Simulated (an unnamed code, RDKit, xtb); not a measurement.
# [C5H7F2O2]+: ranking a sample of isomers

A sample of isomers of [C5H7F2O2]+ (charge +1) is drawn. Aim: find which of them has the lowest free energy at 298.15 K, then its properties. The sample is small against all isomers, and the most stable one of this formula need not be in it.

Plan: many cheap relaxations first (GFN2-xTB), then density-functional screening, relaxation at r2SCAN-D4/def2-SVP, vibrations (at GFN2-xTB) and a final energy. The numbers are computed, not measured.

## (1) Candidates

Isomers were taken from a list of plausible structures; this is a sample, not all of them. That gives 4 candidates.

```csv
label,SMILES,spin
c319,FC(F)C[C+]1OCCO1,singlet
c326,C[C+]1OC[C@H](C(F)F)O1,singlet
c359,[O+]#CCCOCC(F)F,singlet
c825,CO[C@@H](C#[O+])[C@H](F)CF,singlet
```

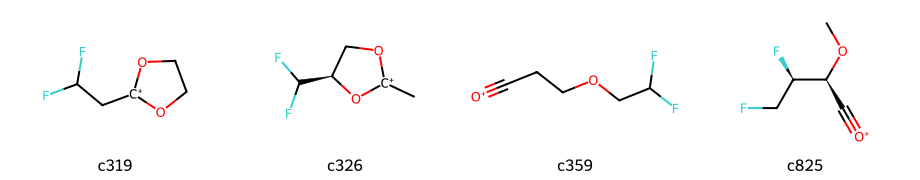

Structural formulas of the candidates.

Candidates are built by distance geometry, with a force field where one applies, in up to four conformers (letters a to d).

## (2) Cheap relaxation of all starts

All 15 starts are relaxed the same way. One of them, c825b (taken from a list of plausible isomers, embedded by distance geometry and UFF), in full:

The input, start.xyz:

```xyz
16
c825b
C     -2.538908     0.079342     1.266470
C     -1.525910    -0.077176    -0.877981
C     -2.569264     0.276950    -1.831021
C     -0.158080     0.195070    -1.478836
C      0.966911    -0.084884    -0.463379
F      0.028771    -0.501098    -2.611739
F      0.976543    -1.466208    -0.168729
O     -1.733494     0.759327     0.325591
O     -3.391785     0.518664    -2.579897
H     -2.778985     0.813449     2.082122
H     -3.530449    -0.213929     0.835615
H     -2.048301    -0.803237     1.692422
H     -1.608996    -1.160612    -0.661446
H     -0.075449     1.277353    -1.714229
H      1.942546     0.123218    -0.894518
H      0.887786     0.477274     0.461614
```

On the command line:

```sh
$ xtb start.xyz --gfn 2 --opt --chrg 1
```

Log:

```text
* xtb version 6.7.1
   ID    Z sym.   atoms
    1    6 C      1-5
    2    9 F      6, 7
    3    8 O      8, 9
    4    1 H      10-16

           -------------------------------------------------
          |                Calculation Setup                |
           -------------------------------------------------

          program call               : xtb start.xyz --gfn 2 --opt --chrg 1
          coordinate file            : start.xyz
          omp threads                :                     4

           -------------------------------------------------
          |                 G F N 2 - x T B                 |
           -------------------------------------------------

      * Hamiltonian:
        H0-scaling (s, p, d)           1.850000    2.230000    2.230000
        zeta-weighting                 0.500000
      * Dispersion:
        s8                             2.700000
        a1                             0.520000
        a2                             5.000000
        s9                             5.000000
      * Repulsion:
        kExp                           1.500000    1.000000
        rExp                           1.000000
      * Coulomb:
        alpha                          2.000000
        third order                    shell-resolved
        anisotropic                    true
        a3                             3.000000
        a5                             4.000000
        cn-shift                       1.200000
        cn-exp                         4.000000
        max-rad                        5.000000

          ...................................................
          :                      SETUP                      :
          :.................................................:
          :  # basis functions                  43          :
          :  # atomic orbitals                  43          :
          :  # shells                           25          :
          :  # electrons                        52          :
          :  max. iterations                   250          :
          :  Hamiltonian                  GFN2-xTB          :
          :  restarted?                      false          :
          :  GBSA solvation                  false          :
          :  PC potential                    false          :
          :  electronic temp.          300.0000000     K    :
          :  accuracy                    1.0000000          :
          :  -> integral cutoff          0.2500000E+02      :
          :  -> integral neglect         0.1000000E-07      :
          :  -> SCF convergence          0.1000000E-05 Eh   :
          :  -> wf. convergence          0.1000000E-03 e    :
          :  Broyden damping             0.4000000          :
          :  net charge                          1          :
          :  unpaired electrons                  0          :
          ...................................................

[... 7 lines left out ...]
   *** convergence criteria satisfied after 12 iterations ***
[... 61 lines left out ...]
          :   energy convergence         0.5000000E-05 Eh   :
[... 27 lines left out ...]
 * total energy  :   -31.3152016 Eh     change       -0.2015891E-08 Eh
[... 33 lines left out ...]
 * total energy  :   -31.3303527 Eh     change       -0.3870788E-02 Eh
[... 33 lines left out ...]
 * total energy  :   -31.3321527 Eh     change       -0.5801517E-03 Eh
[... 35 lines left out ...]
 * total energy  :   -31.3333262 Eh     change       -0.4133703E-03 Eh
[... 34 lines left out ...]
 * total energy  :   -31.3336789 Eh     change       -0.8270446E-04 Eh
[... 35 lines left out ...]
 * total energy  :   -31.3337590 Eh     change       -0.2778670E-04 Eh
[... 34 lines left out ...]
 * total energy  :   -31.3337997 Eh     change       -0.2250901E-04 Eh
[... 34 lines left out ...]
 * total energy  :   -31.3338306 Eh     change       -0.1249498E-04 Eh
[... 33 lines left out ...]
 * total energy  :   -31.3338453 Eh     change       -0.6244770E-05 Eh
[... 34 lines left out ...]
 * total energy  :   -31.3338561 Eh     change       -0.3013205E-05 Eh
[... 7 lines left out ...]
 total energy gain   :        -0.0186545 Eh      -11.7058 kcal/mol
[... 57 lines left out ...]
          |                Final Singlepoint                |
[... 19 lines left out ...]
          :  -> wf. convergence          0.1000000E-03 e    :
[... 39 lines left out ...]
         :: total energy             -31.333856094965 Eh    ::
[... 67 lines left out ...]
Topologies differ in total number of bonds
Writing topology from bond orders to xtbtopo.mol

molecular dipole:
                 x           y           z       tot (Debye)
 q only:       -3.316       0.585      -1.221
   full:       -3.389       0.607      -1.290       9.345
molecular quadrupole (traceless):
                xx          xy          yy          xz          yz          zz
 q only:       17.351       2.223     -13.891       6.964      -2.335      -3.459
  q+dip:       19.198       2.679     -13.450       8.649      -2.531      -5.747
   full:       18.249       3.613     -13.411       7.249      -2.208      -4.838

           -------------------------------------------------
          |                Geometry Summary                 |
           -------------------------------------------------

      molecular mass/u    :      137.1048809
   center of mass at/Å    :       -1.0844409      -0.0487635      -0.9124931
  moments of inertia/u·Å² :        0.2548276E+03   0.3751364E+03   0.5700932E+03
rotational constants/cm⁻¹ :        0.6615310E-01   0.4493735E-01   0.2956996E-01

 * 14 selected distances

     #   Z          #   Z                                           value/Å
     2   6          3   6                                         1.4211530
     4   6          5   6                                         1.5327815 (max)
     4   6          6   9                                         1.3566516
     5   6          7   9                                         1.3639642
     1   6          8   8                                         1.4254490
     2   6          8   8                                         1.4024351
     3   6          9   8                                         1.1180863
     1   6         10   1                                         1.0895993 (min)
     1   6         11   1                                         1.0917442
     1   6         12   1                                         1.0920243
     2   6         13   1                                         1.1066728
     4   6         14   1                                         1.0966865
     5   6         15   1                                         1.0947176
     5   6         16   1                                         1.0933311

 * 4 distinct bonds (by element types)

   Z      Z             #   av. dist./Å        max./Å        min./Å
   1 H    6 C           7     1.0949680     1.1066728     1.0895993
   6 C    6 C           2     1.4769673     1.5327815     1.4211530
   6 C    8 O           3     1.3153235     1.4254490     1.1180863
   6 C    9 F           2     1.3603079     1.3639642     1.3566516

optimized geometry written to: xtbopt.xyz

           -------------------------------------------------
          | TOTAL ENERGY              -31.333856094965 Eh   |
          | GRADIENT NORM               0.000787704549 Eh/α |
          | HOMO-LUMO GAP               2.534283695100 eV   |
           -------------------------------------------------

------------------------------------------------------------------------
------------------------------------------------------------------------
 total:
```

## (3) The minima found

15 of the 15 relaxations converged; 2 ended on a minimum already found. 13 distinct structures remain:

```csv
label,start,SMILES after,spin,energy (kcal/mol)
c326c,drawn,C[C+]1OC[C@H](C(F)F)O1,singlet,0.0
c326d,drawn,C[C+]1OC[C@H](C(F)F)O1,singlet,1.4
c319c,drawn,FC(F)C[C+]1OCCO1,singlet,1.9
c326a,drawn,C[C+]1OC[C@H](C(F)F)O1,singlet,3.2
c319b,drawn,FC(F)C[C+]1OCCO1,singlet,4.6
c319a,drawn,FC(F)C[C+]1OCCO1,singlet,4.7
c359c,drawn,[O+]#CCCOCC(F)F,singlet,39.2
c359b,drawn,[O+]#CCCOCC(F)F,singlet,39.5
c359d,drawn,[O+]#CCCOCC(F)F,singlet,42.0
c359a,drawn,[O+]#CCCOCC(F)F,singlet,43.7
c825b,drawn,CO[C@@H](C#[O+])[C@H](F)CF,singlet,62.8
c825a,drawn,CO[C@@H](C#[O+])[C@H](F)CF,singlet,63.3
c825d,drawn,CO[C@@H](C#[O+])[C@H](F)CF,singlet,63.5
```

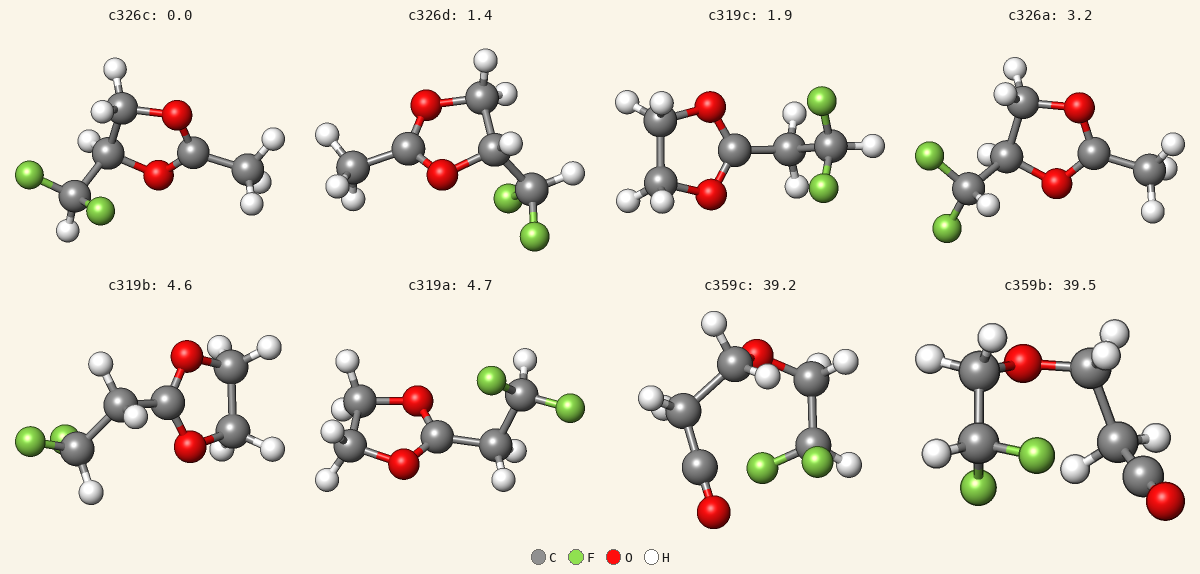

The 8 lowest minima that did not fall apart, with their GFN2-xTB energies in kcal/mol.

## (4) Second filter: single points

A choice of the minima (the low ones first, few conformers of a pattern, up to a cap) and the lowest that fell apart get a single point at r2SCAN-D4/def2-SVP on the tight-binding geometry, and one at HF/STO-3G for comparison. The lowest singlets are also tried as triplets at the same geometry (label ending in t). Within 30 kcal/mol but not screened, among others: c326a, c319a. The first, c326c:

The input, input.yaml:

```yaml
crystal:
  periodic: [false, false, false]
  atoms:
    - {symbol: C, position_ang: [1.249454, 0.804601, -1.879370]}
    - {symbol: C, position_ang: [0.225653, 0.130963, -1.089404]}
    - {symbol: C, position_ang: [-1.677184, -0.213763, -0.004582]}
    - {symbol: C, position_ang: [-0.722206, -1.411696, 0.201542]}
    - {symbol: C, position_ang: [-0.229226, -1.504248, 1.667411]}
    - {symbol: F, position_ang: [0.291238, -0.303590, 1.999574]}
    - {symbol: F, position_ang: [-1.283675, -1.724938, 2.459408]}
    - {symbol: O, position_ang: [-0.891875, 0.674556, -0.809349]}
    - {symbol: O, position_ang: [0.396589, -1.058897, -0.626472]}
    - {symbol: H, position_ang: [1.778027, 0.094729, -2.515699]}
    - {symbol: H, position_ang: [1.997159, 1.231294, -1.201053]}
    - {symbol: H, position_ang: [0.819396, 1.618985, -2.459315]}
    - {symbol: H, position_ang: [-1.936708, 0.296978, 0.929013]}
    - {symbol: H, position_ang: [-2.593293, -0.460599, -0.548369]}
    - {symbol: H, position_ang: [-1.122066, -2.378702, -0.117566]}
    - {symbol: H, position_ang: [0.532008, -2.280843, 1.829609]}
basis:
  gaussian:
    orbitals: def2-SVP
total_charge: 1
hamiltonian:
  xc: r2scan
  dispersion: d4
scf:
  lower_state_search: "off"
```

On the command line:

```sh
$ dft run input.yaml --threads 4 --pin off --max-ram 7830MiB --events-out events.jsonl --progress --plain --runs-dir runs
```

Log:

```text
Warning: RAYON_NUM_THREADS=4 ignored (pool sized by the plan → 4); use --threads N
Functional definition: r2SCAN
  name "r2SCAN"
  parameter k0 = 0.174
  parameter k1 = 0.065
  parameter a1 = 4.9479
  exchange = r2scan_x(k0 = k0, k1 = k1, a1 = a1)
  correlation = r2scan_c
these checks for a lower state are left out or cut short: stability, starts, cluster_reference, orbital_swaps, neighbouring_geometries, increment
1778 factors; their error is unknown
mean field evaluation 1: about -14790.8989 eV, gradient 7.2e1 eV
mean field evaluation 2: about -14787.3420 eV, gradient 8.6e1 eV
mean field evaluation 4: about -14801.0903 eV, gradient 3.5e0 eV
mean field evaluation 8: about -14801.1179 eV, gradient 2.5e-1 eV
mean field evaluation 16: about -14801.0114 eV, gradient 9.4e-4 eV
mean field -14801.01143219 eV, -543.9271376472 hartree, gradient 6.4e-6 eV, S^2 0.000000; 0 other end points of the search recorded, 0 dependent functions left out
reference -14801.01144195 eV, -543.9271380057 hartree; 35, 35 occupied and 126, 126 virtual orbitals, 1778 factors
Total energy: -14801.10044876 eV, -543.9304089458 hartree
Checks for a lower state left out: stability, starts, cluster_reference, orbital_swaps, neighbouring_geometries, increment
```

Wall time 2.9 s (4 threads of Arm Neoverse V1, shared host); peak memory 0.22 GiB.

Relative energies in kcal/mol, each column from its lowest structure that stays in one piece:

```csv
label,SMILES,spin,GFN2-xTB,HF/STO-3G,r2SCAN-D4/def2-SVP
c326c,C[C+]1OC[C@H](C(F)F)O1,singlet,0.0,0.0,0.0
c326d,C[C+]1OC[C@H](C(F)F)O1,singlet,1.4,0.4,1.3
c319c,FC(F)C[C+]1OCCO1,singlet,1.9,0.7,4.2
c319b,FC(F)C[C+]1OCCO1,singlet,4.6,2.3,6.2
c319ct,FC(F)C[C+]1OCCO1,triplet,–,–,124.0
c326ct,C[C+]1OC[C@H](C(F)F)O1,triplet,–,–,124.7
```

## (5) Refinement at r2SCAN-D4/def2-SVP

3 candidates are relaxed at r2SCAN-D4/def2-SVP (chosen among the lowest in one piece, one conformer a pattern, with other spins of them). The first, c326c:

input.yaml, as its differences from that of step 4:

```diff
@@ -20,9 +20,6 @@
 basis:
-  gaussian:
-    orbitals: def2-SVP
+  gaussian: {orbitals: def2-SVP}
 total_charge: 1
-hamiltonian:
-  xc: r2scan
-  dispersion: d4
-scf:
-  lower_state_search: "off"
+hamiltonian: {xc: {name: r2SCAN}, dispersion: d4}
+scf: {lower_state_search: "off"}
+relax: {f_tol: 0.006}
```

On the command line:

```sh
$ dft run input.yaml --threads 4 --pin off --max-ram 7830MiB --events-out events.jsonl --progress --plain --runs-dir runs
```

Log:

```text
Warning: RAYON_NUM_THREADS=4 ignored (pool sized by the plan → 4); use --threads N
The last accepted step is kept in runs//last_step.txt (removed where the run ends without a failure and the disk answers)
[... 7 set-up lines as earlier in the session ...]
these checks for a lower state are left out or cut short: stability, starts, cluster_reference, orbital_swaps, neighbouring_geometries, increment
1778 factors; their error is unknown
mean field evaluation 1: about -14790.8989 eV, gradient 7.2e1 eV
mean field evaluation 2: about -14787.3420 eV, gradient 8.6e1 eV
mean field evaluation 4: about -14801.0903 eV, gradient 3.5e0 eV
mean field evaluation 8: about -14801.1179 eV, gradient 2.5e-1 eV
mean field evaluation 16: about -14801.0114 eV, gradient 9.4e-4 eV
mean field -14801.01143048 eV, -543.9271375842 hartree, gradient 6.8e-6 eV, S^2 0.000000; 0 other end points of the search recorded, 0 dependent functions left out
the calculation of the forces begins
reference -14801.01144024 eV, -543.9271379428 hartree; 35, 35 occupied and 126, 126 virtual orbitals, 1778 factors
relax step   1: F+E_penalty+E_count = -14801.10043729 eV  Δ(F+E_penalty+E_count) = +0.000e0 eV  max|allowed force component| = 1.099e0 eV/Å  Δτ_max = 0.0000 Å  (21 SCF iters, accepted)
these checks for a lower state are left out or cut short: stability, starts, cluster_reference, orbital_swaps, neighbouring_geometries, increment
1778 factors; their error is unknown
mean field evaluation 32: about -14801.0577 eV, gradient 1.1e-6 eV
mean field -14801.05769330 eV, -543.9288377117 hartree, gradient 1.7e-6 eV, S^2 0.000000; 0 other end points of the search recorded, 0 dependent functions left out
the calculation of the forces begins
reference -14801.05770308 eV, -543.9288380711 hartree; 35, 35 occupied and 126, 126 virtual orbitals, 1778 factors
relax step   2: F+E_penalty+E_count = -14801.14685620 eV  Δ(F+E_penalty+E_count) = -4.642e-2 eV  max|allowed force component| = 5.471e-1 eV/Å  Δτ_max = 0.0456 Å  (22 SCF iters, accepted)
these checks for a lower state are left out or cut short: stability, starts, cluster_reference, orbital_swaps, neighbouring_geometries, increment
1778 factors; their error is unknown
mean field -14801.07287116 eV, -543.9293954876 hartree, gradient 3.2e-6 eV, S^2 0.000000; 0 other end points of the search recorded, 0 dependent functions left out
the calculation of the forces begins
reference -14801.07288095 eV, -543.9293958474 hartree; 35, 35 occupied and 126, 126 virtual orbitals, 1778 factors
relax step   3: F+E_penalty+E_count = -14801.16205703 eV  Δ(F+E_penalty+E_count) = -1.520e-2 eV  max|allowed force component| = 1.264e-1 eV/Å  Δτ_max = 0.0363 Å  (21 SCF iters, accepted)
[... from here on, the SCF cycles and remarks between the steps are left out ...]
relax step   4: F+E_penalty+E_count = -14801.16420237 eV  Δ(F+E_penalty+E_count) = -2.145e-3 eV  max|allowed force component| = 6.908e-2 eV/Å  Δτ_max = 0.0242 Å  (22 SCF iters, accepted)
relax step   5: F+E_penalty+E_count = -14801.16611604 eV  Δ(F+E_penalty+E_count) = -1.914e-3 eV  max|allowed force component| = 6.799e-2 eV/Å  Δτ_max = 0.0360 Å  (21 SCF iters, accepted)
relax step   6: F+E_penalty+E_count = -14801.16756216 eV  Δ(F+E_penalty+E_count) = -1.446e-3 eV  max|allowed force component| = 7.173e-2 eV/Å  Δτ_max = 0.0475 Å  (21 SCF iters, accepted)
relax step   7: F+E_penalty+E_count = -14801.16782848 eV  Δ(F+E_penalty+E_count) = -2.663e-4 eV  max|allowed force component| = 3.525e-2 eV/Å  Δτ_max = 0.0117 Å  (22 SCF iters, accepted)
relax step   8: F+E_penalty+E_count = -14801.16781472 eV  Δ(F+E_penalty+E_count) = +1.376e-5 eV  max|allowed force component| = 3.515e-2 eV/Å  Δτ_max = 0.0037 Å  (23 SCF iters, rejected (line search))
relax step   9: F+E_penalty+E_count = -14801.16788752 eV  Δ(F+E_penalty+E_count) = -5.904e-5 eV  max|allowed force component| = 1.096e-2 eV/Å  Δτ_max = 0.0018 Å  (24 SCF iters, accepted)
relax step  10: F+E_penalty+E_count = -14801.16789670 eV  Δ(F+E_penalty+E_count) = -9.177e-6 eV  max|allowed force component| = 7.215e-3 eV/Å  Δτ_max = 0.0034 Å  (23 SCF iters, accepted)
these checks for a lower state are left out or cut short: stability, starts, cluster_reference, orbital_swaps, neighbouring_geometries, increment
1778 factors; their error is unknown
mean field -14801.07820129 eV, -543.9295913662 hartree, gradient 1.4e-6 eV, S^2 0.000000; 0 other end points of the search recorded, 0 dependent functions left out
the calculation of the forces begins
reference -14801.07821108 eV, -543.9295917259 hartree; 35, 35 occupied and 126, 126 virtual orbitals, 1778 factors
relax step  11: F+E_penalty+E_count = -14801.16790328 eV  Δ(F+E_penalty+E_count) = -6.578e-6 eV  max|allowed force component| = 3.536e-3 eV/Å  Δτ_max = 0.0015 Å  (13 SCF iters, accepted)
Total energy: -14801.16791307 eV, -543.9328882132 hartree
Atom 0 at     1.261437     0.799759    -1.832129 Å, force     0.001444    -0.001178    -0.000078 eV/Å
Atom 1 at     0.213235     0.116153    -1.077439 Å, force    -0.002369     0.000420    -0.002767 eV/Å
Atom 2 at    -1.722737    -0.254884     0.000308 Å, force    -0.000408    -0.001060    -0.000373 eV/Å
Atom 3 at    -0.765924    -1.434637     0.213882 Å, force    -0.000972    -0.000368     0.001531 eV/Å
Atom 4 at    -0.182902    -1.457247     1.628091 Å, force     0.000297    -0.000137    -0.000830 eV/Å
Atom 5 at     0.384469    -0.240345     1.838880 Å, force     0.000063     0.000284     0.000276 eV/Å
Atom 6 at    -1.217214    -1.609968     2.470897 Å, force    -0.000079    -0.000042    -0.000044 eV/Å
Atom 7 at    -0.879086     0.692786    -0.739527 Å, force     0.000611     0.003350     0.001444 eV/Å
Atom 8 at     0.337704    -1.110514    -0.695638 Å, force     0.001852    -0.003536     0.000181 eV/Å
Atom 9 at     1.766294     0.091789    -2.503763 Å, force    -0.000035     0.000249     0.000937 eV/Å
Atom 10 at     2.011768     1.159219    -1.103629 Å, force    -0.000661     0.001448    -0.000036 eV/Å
Atom 11 at     0.849855     1.661617    -2.370764 Å, force    -0.000098     0.000074    -0.000210 eV/Å
Atom 12 at    -2.037703     0.236086     0.930192 Å, force     0.000372     0.000139     0.000096 eV/Å
Atom 13 at    -2.589967    -0.474042    -0.636686 Å, force     0.000028     0.000114     0.000114 eV/Å
Atom 14 at    -1.166903    -2.414784    -0.077653 Å, force     0.000148     0.000055    -0.000418 eV/Å
Atom 15 at     0.570967    -2.246157     1.790356 Å, force    -0.000192     0.000190     0.000178 eV/Å
Dipole moment:     0.064965     0.008155    -0.925397 e Å
Checks for a lower state left out: stability, starts, cluster_reference, orbital_swaps, neighbouring_geometries, increment
```

Wall time 33 s (4 threads of Arm Neoverse V1, shared host); peak memory 0.23 GiB.

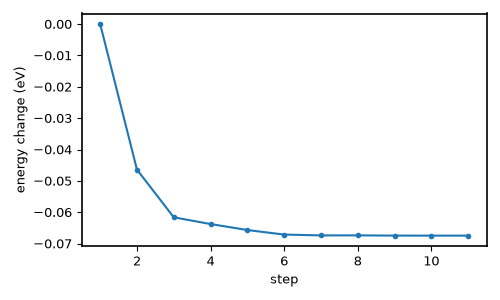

Energy along the run, all evaluated steps.

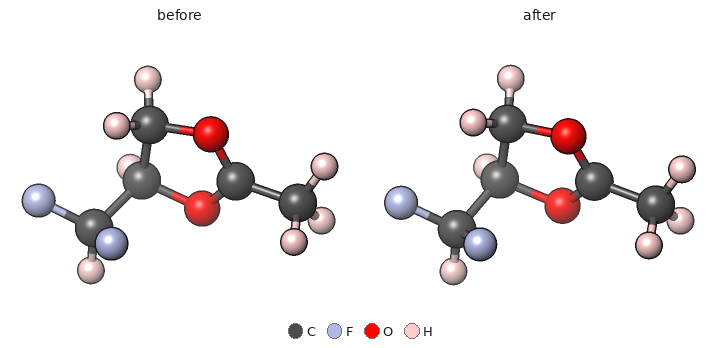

Before and after, at one scale.

After the run. Bond lengths: C1–C2 1.461 Å, C3–C4 1.534 Å, C4–C5 1.530 Å, C5–F6 1.359 Å, C5–F7 1.343 Å, C2–O8 1.281 Å, C3–O8 1.469 Å, C2–O9 1.291 Å, C4–O9 1.466 Å, C1–H10 1.099 Å, C1–H11 1.106 Å, C1–H12 1.097 Å, C3–H13 1.098 Å, C3–H14 1.098 Å, C4–H15 1.098 Å, C5–H16 1.103 Å. Some angles: C1–C2–O8 122.5°, C1–C2–O9 121.9°, O8–C2–O9 115.6°, C3–C4–C5 112.2°, C3–C4–O9 102.3°, C5–C4–O9 106.8°, C4–C3–O8 102.0°, C4–C5–F6 106.8°, C4–C5–F7 106.8°, F6–C5–F7 109.0°.

(Continued in part 2 of 2.)
